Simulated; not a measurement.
Molecular dynamics, with input and output: ZrH$_{2}$SCl$_{3}$F (part 1 of 3)

- system: ZrH$_{2}$SCl$_{3}$F
- method: RKS B3LYP/def2-SVP

It belongs to a series of runs on one base structure; here: dynamics from the highest image of the converged band. Figures and captions count atoms from 1; the log counts them from 0 in places.

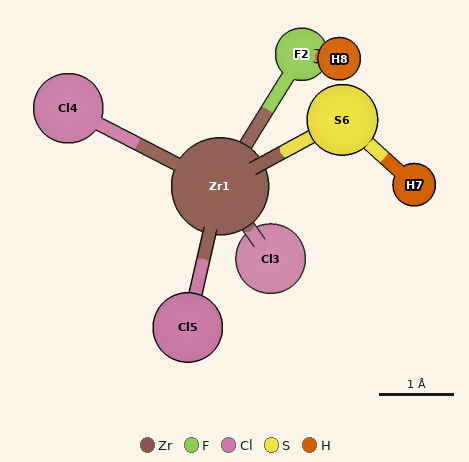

**Figure 1.** The input geometry (ball-and-stick view, seen at a tilt; atoms are numbered from 1 in the order of the input). Sticks mark near contacts. Bond lengths as drawn: Cl–Zr 2.34 to 2.35 Å, F–H 1.11 Å, F–Zr 2.21 Å, H–S 1.36 Å and S–Zr 2.67 Å.

### The input
```yaml
crystal:
  periodic: [false, false, false]
  atoms:
    - { symbol: Zr, position_ang: [-0.489697, 0.112996, -0.246267] }
    - { symbol: F, position_ang: [-0.50096, 0.797044, 1.852229] }
    - { symbol: Cl, position_ang: [1.617439, -0.834259, 0.16578] }
    - { symbol: Cl, position_ang: [-0.441042, 2.283794, -1.112985] }
    - { symbol: Cl, position_ang: [-1.157536, -1.187078, -2.086142] }
    - { symbol: S, position_ang: [-2.701836, -0.535425, 1.092122] }
    - { symbol: H, position_ang: [-2.303713, -1.805579, 1.351381] }
    - { symbol: H, position_ang: [-1.491354, 0.295707, 1.948481] }
basis:
  gaussian: { orbitals: def2-SVP }
hamiltonian:
  xc: b3lyp
md:
  timestep: 0.5
  n_steps: 200
  ensemble: nve
  temperature: 300.0
  initial_velocities: maxwell_boltzmann
  seed: 9898
```

Launched with:
```bash
dft run input.yaml --threads 4 --pin off --max-ram 5120MiB --backend cpu --events-out ev --progress --plain --runs-dir out
```

### What the program printed
```
Engine: dft, x86_64-unknown-linux-gnu
Functional definition: B3LYP
  parameter a0 = 0.2
  parameter ax = 0.72
  parameter ac = 0.81
  exchange = (1 - a0 - ax)*slater_x + ax*b88_x + a0*exact_x
  correlation = (1 - ac)*vwn_rpa_c + ac*lyp_c
1288 factors; integrals over basis functions are off by at most 3.1e-4 eV
mean field evaluation 1: about -52423.6113 eV, gradient 3.6e1 eV
mean field evaluation 2: about -52412.2056 eV, gradient 8.3e1 eV
mean field evaluation 4: about -52426.1364 eV, gradient 5.5e0 eV
mean field evaluation 8: about -52426.2499 eV, gradient 5.3e-2 eV
mean field evaluation 16: about -52426.2499 eV, gradient 1.7e-5 eV
mean field -52426.24993284 eV, -1926.6291492435 hartree, gradient 1.7e-5 eV, S^2 0.000000; 0 other end points of the search recorded, 0 dependent functions left out
the calculation of the forces begins
reference -52426.25028814 eV, -1926.6291623005 hartree; 45, 45 occupied and 82, 82 virtual orbitals, 1288 factors
md step     0: t =     0.00 fs  T =   300.0 K  F+E_penalty+E_count = -52426.24993284 eV  E_kin = 0.232668 eV  conserved = -52426.01726485 eV  (28 SCF iters)
these checks for a lower state are left out or cut short: starts, cluster_reference, orbital_swaps, neighbouring_geometries, increment
1288 factors; integrals over basis functions are off by at most 3.1e-4 eV
mean field -52426.24925023 eV, -1926.6291241580 hartree, gradient 1.4e-5 eV, S^2 0.000000; 0 other end points of the search recorded, 0 dependent functions left out
the calculation of the forces begins
reference -52426.24960547 eV, -1926.6291372126 hartree; 45, 45 occupied and 82, 82 virtual orbitals, 1288 factors
md step     1: t =     0.50 fs  T =   299.1 K  F+E_penalty+E_count = -52426.24925023 eV  E_kin = 0.231996 eV  conserved = -52426.01725380 eV  (33 SCF iters)
[... from here on the SCF iterations and repeated set-up lines of each step are left out, up to the last step ...]
md step     2: t =     1.00 fs  T =   297.1 K  F+E_penalty+E_count = -52426.24762857 eV  E_kin = 0.230390 eV  conserved = -52426.01723816 eV  (33 SCF iters)
md step     3: t =     1.50 fs  T =   294.1 K  F+E_penalty+E_count = -52426.24529101 eV  E_kin = 0.228070 eV  conserved = -52426.01722125 eV  (33 SCF iters)
md step     4: t =     2.00 fs  T =   290.5 K  F+E_penalty+E_count = -52426.24248215 eV  E_kin = 0.225274 eV  conserved = -52426.01720768 eV  (27 SCF iters)
md step     5: t =     2.50 fs  T =   286.5 K  F+E_penalty+E_count = -52426.23940274 eV  E_kin = 0.222202 eV  conserved = -52426.01720032 eV  (27 SCF iters)
md step     6: t =     3.00 fs  T =   282.3 K  F+E_penalty+E_count = -52426.23616216 eV  E_kin = 0.218961 eV  conserved = -52426.01720074 eV  (27 SCF iters)
md step     7: t =     3.50 fs  T =   277.9 K  F+E_penalty+E_count = -52426.23275840 eV  E_kin = 0.215551 eV  conserved = -52426.01720769 eV  (27 SCF iters)
md step     8: t =     4.00 fs  T =   273.2 K  F+E_penalty+E_count = -52426.22909550 eV  E_kin = 0.211878 eV  conserved = -52426.01721791 eV  (27 SCF iters)
md step     9: t =     4.50 fs  T =   267.9 K  F+E_penalty+E_count = -52426.22503034 eV  E_kin = 0.207803 eV  conserved = -52426.01722776 eV  (26 SCF iters)
md step    10: t =     5.00 fs  T =   262.0 K  F+E_penalty+E_count = -52426.22043092 eV  E_kin = 0.203197 eV  conserved = -52426.01723354 eV  (26 SCF iters)
md step    11: t =     5.50 fs  T =   255.3 K  F+E_penalty+E_count = -52426.21523016 eV  E_kin = 0.197997 eV  conserved = -52426.01723312 eV  (26 SCF iters)
md step    12: t =     6.00 fs  T =   247.9 K  F+E_penalty+E_count = -52426.20945775 eV  E_kin = 0.192231 eV  conserved = -52426.01722633 eV  (26 SCF iters)
md step    13: t =     6.50 fs  T =   239.9 K  F+E_penalty+E_count = -52426.20324339 eV  E_kin = 0.186029 eV  conserved = -52426.01721451 eV  (26 SCF iters)
md step    14: t =     7.00 fs  T =   231.6 K  F+E_penalty+E_count = -52426.19679401 eV  E_kin = 0.179594 eV  conserved = -52426.01719997 eV  (27 SCF iters)
md step    15: t =     7.50 fs  T =   223.3 K  F+E_penalty+E_count = -52426.19035333 eV  E_kin = 0.173167 eV  conserved = -52426.01718606 eV  (26 SCF iters)
md step    16: t =     8.00 fs  T =   215.3 K  F+E_penalty+E_count = -52426.18415245 eV  E_kin = 0.166977 eV  conserved = -52426.01717550 eV  (26 SCF iters)
md step    17: t =     8.50 fs  T =   207.8 K  F+E_penalty+E_count = -52426.17836563 eV  E_kin = 0.161195 eV  conserved = -52426.01717063 eV  (26 SCF iters)
md step    18: t =     9.00 fs  T =   201.0 K  F+E_penalty+E_count = -52426.17307627 eV  E_kin = 0.155904 eV  conserved = -52426.01717186 eV  (26 SCF iters)
md step    19: t =     9.50 fs  T =   194.8 K  F+E_penalty+E_count = -52426.16826370 eV  E_kin = 0.151084 eV  conserved = -52426.01717929 eV  (26 SCF iters)
md step    20: t =    10.00 fs  T =   189.0 K  F+E_penalty+E_count = -52426.16380722 eV  E_kin = 0.146616 eV  conserved = -52426.01719109 eV  (29 SCF iters)
md step    21: t =    10.50 fs  T =   183.5 K  F+E_penalty+E_count = -52426.15951310 eV  E_kin = 0.142308 eV  conserved = -52426.01720475 eV  (26 SCF iters)
md step    22: t =    11.00 fs  T =   177.9 K  F+E_penalty+E_count = -52426.15515694 eV  E_kin = 0.137940 eV  conserved = -52426.01721705 eV  (26 SCF iters)
md step    23: t =    11.50 fs  T =   171.9 K  F+E_penalty+E_count = -52426.15053665 eV  E_kin = 0.133312 eV  conserved = -52426.01722453 eV  (27 SCF iters)
md step    24: t =    12.00 fs  T =   165.4 K  F+E_penalty+E_count = -52426.14552608 eV  E_kin = 0.128301 eV  conserved = -52426.01722465 eV  (27 SCF iters)
md step    25: t =    12.50 fs  T =   158.5 K  F+E_penalty+E_count = -52426.14011626 eV  E_kin = 0.122900 eV  conserved = -52426.01721627 eV  (27 SCF iters)
md step    26: t =    13.00 fs  T =   151.2 K  F+E_penalty+E_count = -52426.13443288 eV  E_kin = 0.117233 eV  conserved = -52426.01720031 eV  (27 SCF iters)
md step    27: t =    13.50 fs  T =   143.8 K  F+E_penalty+E_count = -52426.12872150 eV  E_kin = 0.111541 eV  conserved = -52426.01718001 eV  (26 SCF iters)
md step    28: t =    14.00 fs  T =   136.9 K  F+E_penalty+E_count = -52426.12329859 eV  E_kin = 0.106139 eV  conserved = -52426.01715954 eV  (26 SCF iters)
md step    29: t =    14.50 fs  T =   130.7 K  F+E_penalty+E_count = -52426.11848125 eV  E_kin = 0.101337 eV  conserved = -52426.01714404 eV  (26 SCF iters)
md step    30: t =    15.00 fs  T =   125.6 K  F+E_penalty+E_count = -52426.11451017 eV  E_kin = 0.097373 eV  conserved = -52426.01713723 eV  (26 SCF iters)
md step    31: t =    15.50 fs  T =   121.7 K  F+E_penalty+E_count = -52426.11149190 eV  E_kin = 0.094352 eV  conserved = -52426.01714038 eV  (26 SCF iters)
md step    32: t =    16.00 fs  T =   118.9 K  F+E_penalty+E_count = -52426.10937770 eV  E_kin = 0.092226 eV  conserved = -52426.01715211 eV  (26 SCF iters)
md step    33: t =    16.50 fs  T =   117.1 K  F+E_penalty+E_count = -52426.10798509 eV  E_kin = 0.090816 eV  conserved = -52426.01716877 eV  (27 SCF iters)
md step    34: t =    17.00 fs  T =   115.9 K  F+E_penalty+E_count = -52426.10705428 eV  E_kin = 0.089869 eV  conserved = -52426.01718542 eV  (27 SCF iters)
md step    35: t =    17.50 fs  T =   114.9 K  F+E_penalty+E_count = -52426.10632192 eV  E_kin = 0.089124 eV  conserved = -52426.01719820 eV  (27 SCF iters)
md step    36: t =    18.00 fs  T =   114.0 K  F+E_penalty+E_count = -52426.10558661 eV  E_kin = 0.088382 eV  conserved = -52426.01720423 eV  (27 SCF iters)
md step    37: t =    18.50 fs  T =   112.9 K  F+E_penalty+E_count = -52426.10475296 eV  E_kin = 0.087550 eV  conserved = -52426.01720280 eV  (27 SCF iters)
md step    38: t =    19.00 fs  T =   111.7 K  F+E_penalty+E_count = -52426.10384341 eV  E_kin = 0.086648 eV  conserved = -52426.01719508 eV  (27 SCF iters)
md step    39: t =    19.50 fs  T =   110.6 K  F+E_penalty+E_count = -52426.10298073 eV  E_kin = 0.085797 eV  conserved = -52426.01718351 eV  (27 SCF iters)
md step    40: t =    20.00 fs  T =   109.8 K  F+E_penalty+E_count = -52426.10234994 eV  E_kin = 0.085179 eV  conserved = -52426.01717106 eV  (27 SCF iters)
md step    41: t =    20.50 fs  T =   109.6 K  F+E_penalty+E_count = -52426.10215126 eV  E_kin = 0.084991 eV  conserved = -52426.01716059 eV  (27 SCF iters)
md step    42: t =    21.00 fs  T =   110.1 K  F+E_penalty+E_count = -52426.10255473 eV  E_kin = 0.085401 eV  conserved = -52426.01715417 eV  (29 SCF iters)
md step    43: t =    21.50 fs  T =   111.5 K  F+E_penalty+E_count = -52426.10366534 eV  E_kin = 0.086512 eV  conserved = -52426.01715305 eV  (27 SCF iters)
md step    44: t =    22.00 fs  T =   113.9 K  F+E_penalty+E_count = -52426.10550314 eV  E_kin = 0.088346 eV  conserved = -52426.01715730 eV  (26 SCF iters)
md step    45: t =    22.50 fs  T =   117.1 K  F+E_penalty+E_count = -52426.10800117 eV  E_kin = 0.090835 eV  conserved = -52426.01716608 eV  (26 SCF iters)
md step    46: t =    23.00 fs  T =   121.0 K  F+E_penalty+E_count = -52426.11102039 eV  E_kin = 0.093843 eV  conserved = -52426.01717777 eV  (26 SCF iters)
md step    47: t =    23.50 fs  T =   125.3 K  F+E_penalty+E_count = -52426.11437803 eV  E_kin = 0.097189 eV  conserved = -52426.01718936 eV  (26 SCF iters)
md step    48: t =    24.00 fs  T =   129.8 K  F+E_penalty+E_count = -52426.11788808 eV  E_kin = 0.100690 eV  conserved = -52426.01719856 eV  (26 SCF iters)
md step    49: t =    24.50 fs  T =   134.4 K  F+E_penalty+E_count = -52426.12140078 eV  E_kin = 0.104197 eV  conserved = -52426.01720338 eV  (26 SCF iters)
md step    50: t =    25.00 fs  T =   138.8 K  F+E_penalty+E_count = -52426.12483536 eV  E_kin = 0.107633 eV  conserved = -52426.01720271 eV  (26 SCF iters)
md step    51: t =    25.50 fs  T =   143.1 K  F+E_penalty+E_count = -52426.12819564 eV  E_kin = 0.110998 eV  conserved = -52426.01719719 eV  (26 SCF iters)
md step    52: t =    26.00 fs  T =   147.5 K  F+E_penalty+E_count = -52426.13156047 eV  E_kin = 0.114371 eV  conserved = -52426.01718903 eV  (27 SCF iters)
md step    53: t =    26.50 fs  T =   152.0 K  F+E_penalty+E_count = -52426.13504963 eV  E_kin = 0.117868 eV  conserved = -52426.01718175 eV  (26 SCF iters)
md step    54: t =    27.00 fs  T =   156.8 K  F+E_penalty+E_count = -52426.13877180 eV  E_kin = 0.121593 eV  conserved = -52426.01717852 eV  (26 SCF iters)
md step    55: t =    27.50 fs  T =   161.9 K  F+E_penalty+E_count = -52426.14277253 eV  E_kin = 0.125591 eV  conserved = -52426.01718171 eV  (26 SCF iters)
md step    56: t =    28.00 fs  T =   167.4 K  F+E_penalty+E_count = -52426.14699846 eV  E_kin = 0.129806 eV  conserved = -52426.01719198 eV  (26 SCF iters)
md step    57: t =    28.50 fs  T =   172.9 K  F+E_penalty+E_count = -52426.15129154 eV  E_kin = 0.134084 eV  conserved = -52426.01720723 eV  (26 SCF iters)
md step    58: t =    29.00 fs  T =   178.2 K  F+E_penalty+E_count = -52426.15541926 eV  E_kin = 0.138195 eV  conserved = -52426.01722404 eV  (26 SCF iters)
md step    59: t =    29.50 fs  T =   183.0 K  F+E_penalty+E_count = -52426.15912904 eV  E_kin = 0.141891 eV  conserved = -52426.01723827 eV  (26 SCF iters)
md step    60: t =    30.00 fs  T =   186.9 K  F+E_penalty+E_count = -52426.16221181 eV  E_kin = 0.144965 eV  conserved = -52426.01724650 eV  (26 SCF iters)
md step    61: t =    30.50 fs  T =   189.9 K  F+E_penalty+E_count = -52426.16455429 eV  E_kin = 0.147307 eV  conserved = -52426.01724697 eV  (26 SCF iters)
md step    62: t =    31.00 fs  T =   192.0 K  F+E_penalty+E_count = -52426.16616636 eV  E_kin = 0.148927 eV  conserved = -52426.01723982 eV  (26 SCF iters)
md step    63: t =    31.50 fs  T =   193.3 K  F+E_penalty+E_count = -52426.16717821 eV  E_kin = 0.149951 eV  conserved = -52426.01722707 eV  (27 SCF iters)
md step    64: t =    32.00 fs  T =   194.2 K  F+E_penalty+E_count = -52426.16780951 eV  E_kin = 0.150598 eV  conserved = -52426.01721140 eV  (26 SCF iters)
md step    65: t =    32.50 fs  T =   194.9 K  F+E_penalty+E_count = -52426.16832232 eV  E_kin = 0.151126 eV  conserved = -52426.01719643 eV  (29 SCF iters)
md step    66: t =    33.00 fs  T =   195.7 K  F+E_penalty+E_count = -52426.16896558 eV  E_kin = 0.151780 eV  conserved = -52426.01718525 eV  (26 SCF iters)
md step    67: t =    33.50 fs  T =   196.9 K  F+E_penalty+E_count = -52426.16992514 eV  E_kin = 0.152745 eV  conserved = -52426.01718013 eV  (26 SCF iters)
md step    68: t =    34.00 fs  T =   198.7 K  F+E_penalty+E_count = -52426.17128659 eV  E_kin = 0.154104 eV  conserved = -52426.01718222 eV  (26 SCF iters)
md step    69: t =    34.50 fs  T =   200.9 K  F+E_penalty+E_count = -52426.17301607 eV  E_kin = 0.155825 eV  conserved = -52426.01719098 eV  (26 SCF iters)
md step    70: t =    35.00 fs  T =   203.4 K  F+E_penalty+E_count = -52426.17496453 eV  E_kin = 0.157759 eV  conserved = -52426.01720572 eV  (26 SCF iters)
md step    71: t =    35.50 fs  T =   205.9 K  F+E_penalty+E_count = -52426.17688942 eV  E_kin = 0.159666 eV  conserved = -52426.01722343 eV  (26 SCF iters)
md step    72: t =    36.00 fs  T =   207.9 K  F+E_penalty+E_count = -52426.17849882 eV  E_kin = 0.161258 eV  conserved = -52426.01724066 eV  (26 SCF iters)
md step    73: t =    36.50 fs  T =   209.2 K  F+E_penalty+E_count = -52426.17950637 eV  E_kin = 0.162253 eV  conserved = -52426.01725360 eV  (26 SCF iters)
md step    74: t =    37.00 fs  T =   209.4 K  F+E_penalty+E_count = -52426.17969050 eV  E_kin = 0.162432 eV  conserved = -52426.01725885 eV  (26 SCF iters)
md step    75: t =    37.50 fs  T =   208.5 K  F+E_penalty+E_count = -52426.17894700 eV  E_kin = 0.161692 eV  conserved = -52426.01725509 eV  (26 SCF iters)
md step    76: t =    38.00 fs  T =   206.4 K  F+E_penalty+E_count = -52426.17731862 eV  E_kin = 0.160077 eV  conserved = -52426.01724197 eV  (26 SCF iters)
md step    77: t =    38.50 fs  T =   203.4 K  F+E_penalty+E_count = -52426.17499711 eV  E_kin = 0.157776 eV  conserved = -52426.01722160 eV  (26 SCF iters)
md step    78: t =    39.00 fs  T =   200.0 K  F+E_penalty+E_count = -52426.17228874 eV  E_kin = 0.155091 eV  conserved = -52426.01719811 eV  (26 SCF iters)
md step    79: t =    39.50 fs  T =   196.5 K  F+E_penalty+E_count = -52426.16954951 eV  E_kin = 0.152372 eV  conserved = -52426.01717708 eV  (26 SCF iters)
md step    80: t =    40.00 fs  T =   193.3 K  F+E_penalty+E_count = -52426.16710268 eV  E_kin = 0.149940 eV  conserved = -52426.01716296 eV  (26 SCF iters)
md step    81: t =    40.50 fs  T =   190.8 K  F+E_penalty+E_count = -52426.16516433 eV  E_kin = 0.148005 eV  conserved = -52426.01715933 eV  (26 SCF iters)
md step    82: t =    41.00 fs  T =   189.1 K  F+E_penalty+E_count = -52426.16379289 eV  E_kin = 0.146626 eV  conserved = -52426.01716640 eV  (26 SCF iters)
md step    83: t =    41.50 fs  T =   187.9 K  F+E_penalty+E_count = -52426.16288305 eV  E_kin = 0.145701 eV  conserved = -52426.01718197 eV  (26 SCF iters)
md step    84: t =    42.00 fs  T =   187.0 K  F+E_penalty+E_count = -52426.16220155 eV  E_kin = 0.145000 eV  conserved = -52426.01720146 eV  (26 SCF iters)
md step    85: t =    42.50 fs  T =   186.0 K  F+E_penalty+E_count = -52426.16145591 eV  E_kin = 0.144237 eV  conserved = -52426.01721941 eV  (26 SCF iters)
md step    86: t =    43.00 fs  T =   184.6 K  F+E_penalty+E_count = -52426.16037544 eV  E_kin = 0.143144 eV  conserved = -52426.01723188 eV  (26 SCF iters)
md step    87: t =    43.50 fs  T =   182.5 K  F+E_penalty+E_count = -52426.15877897 eV  E_kin = 0.141543 eV  conserved = -52426.01723587 eV  (26 SCF iters)
md step    88: t =    44.00 fs  T =   179.7 K  F+E_penalty+E_count = -52426.15661832 eV  E_kin = 0.139387 eV  conserved = -52426.01723084 eV  (29 SCF iters)
md step    89: t =    44.50 fs  T =   176.3 K  F+E_penalty+E_count = -52426.15398607 eV  E_kin = 0.136768 eV  conserved = -52426.01721831 eV  (26 SCF iters)
md step    90: t =    45.00 fs  T =   172.6 K  F+E_penalty+E_count = -52426.15109190 eV  E_kin = 0.133891 eV  conserved = -52426.01720122 eV  (26 SCF iters)
md step    91: t =    45.50 fs  T =   169.0 K  F+E_penalty+E_count = -52426.14821617 eV  E_kin = 0.131033 eV  conserved = -52426.01718312 eV  (26 SCF iters)
md step    92: t =    46.00 fs  T =   165.7 K  F+E_penalty+E_count = -52426.14565340 eV  E_kin = 0.128486 eV  conserved = -52426.01716745 eV  (26 SCF iters)
md step    93: t =    46.50 fs  T =   163.1 K  F+E_penalty+E_count = -52426.14365739 eV  E_kin = 0.126500 eV  conserved = -52426.01715690 eV  (26 SCF iters)
md step    94: t =    47.00 fs  T =   161.5 K  F+E_penalty+E_count = -52426.14239760 eV  E_kin = 0.125245 eV  conserved = -52426.01715310 eV  (26 SCF iters)
md step    95: t =    47.50 fs  T =   160.9 K  F+E_penalty+E_count = -52426.14193337 eV  E_kin = 0.124777 eV  conserved = -52426.01715633 eV  (26 SCF iters)
md step    96: t =    48.00 fs  T =   161.2 K  F+E_penalty+E_count = -52426.14220912 eV  E_kin = 0.125043 eV  conserved = -52426.01716578 eV  (26 SCF iters)
md step    97: t =    48.50 fs  T =   162.3 K  F+E_penalty+E_count = -52426.14306943 eV  E_kin = 0.125890 eV  conserved = -52426.01717903 eV  (26 SCF iters)
md step    98: t =    49.00 fs  T =   163.9 K  F+E_penalty+E_count = -52426.14429355 eV  E_kin = 0.127100 eV  conserved = -52426.01719343 eV  (26 SCF iters)
md step    99: t =    49.50 fs  T =   165.6 K  F+E_penalty+E_count = -52426.14564009 eV  E_kin = 0.128434 eV  conserved = -52426.01720592 eV  (26 SCF iters)
md step   100: t =    50.00 fs  T =   167.2 K  F+E_penalty+E_count = -52426.14689613 eV  E_kin = 0.129682 eV  conserved = -52426.01721386 eV  (26 SCF iters)
md step   101: t =    50.50 fs  T =   168.5 K  F+E_penalty+E_count = -52426.14791988 eV  E_kin = 0.130704 eV  conserved = -52426.01721555 eV  (26 SCF iters)
md step   102: t =    51.00 fs  T =   169.5 K  F+E_penalty+E_count = -52426.14866778 eV  E_kin = 0.131457 eV  conserved = -52426.01721079 eV  (27 SCF iters)
md step   103: t =    51.50 fs  T =   170.2 K  F+E_penalty+E_count = -52426.14919877 eV  E_kin = 0.131998 eV  conserved = -52426.01720090 eV  (27 SCF iters)
md step   104: t =    52.00 fs  T =   170.8 K  F+E_penalty+E_count = -52426.14965464 eV  E_kin = 0.132466 eV  conserved = -52426.01718845 eV  (27 SCF iters)
md step   105: t =    52.50 fs  T =   171.5 K  F+E_penalty+E_count = -52426.15022047 eV  E_kin = 0.133044 eV  conserved = -52426.01717662 eV  (27 SCF iters)
md step   106: t =    53.00 fs  T =   172.7 K  F+E_penalty+E_count = -52426.15107546 eV  E_kin = 0.133907 eV  conserved = -52426.01716849 eV  (27 SCF iters)
md step   107: t =    53.50 fs  T =   174.3 K  F+E_penalty+E_count = -52426.15234596 eV  E_kin = 0.135180 eV  conserved = -52426.01716614 eV  (27 SCF iters)
```

Run time: the B3LYP/def2-SVP dynamics run behind this (8 atoms in its input) needed 4.9 min (wall time) on 4 threads of Intel Xeon 6975P-C (Granite Rapids), with a peak memory of 0.38 GiB. The host was shared, so the time is rough. The program was a development build.
